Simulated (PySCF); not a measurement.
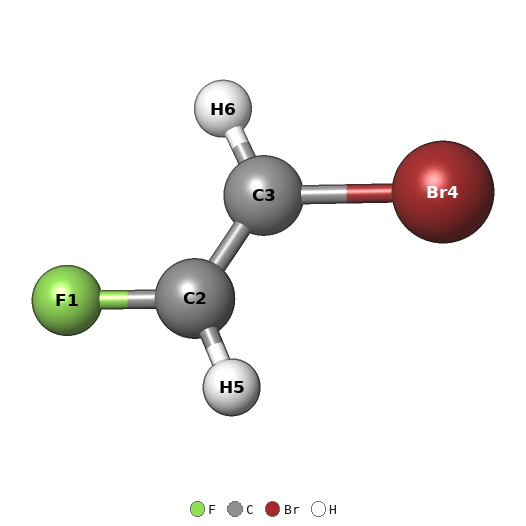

The geometry was computed by an optimisation with GFN2-xTB. No frequency run is at hand to confirm it as a minimum. Method: delta-SCF UKS SCAN, pcX-2 on the ionised atom, pcseg-1 elsewhere, spin-free X2C (PySCF 2.14.0).

Give the core-electron binding energies (to vacuum) of F1 1s, C2 1s, C3 1s.

```tsv
atom	level	binding energy (eV)
F1	1s	693.5
C2	1s	293.2
C3	1s	292.0
```

The geometry is semi-empirical. Around Br such bond lengths and angles can be off by a tenth of an ångström or more and by several degrees, and values that hang on the shape move with them.

Run time: the PySCF run behind this (6 atoms in its input) took 8.3 s on one thread (processor not recorded).
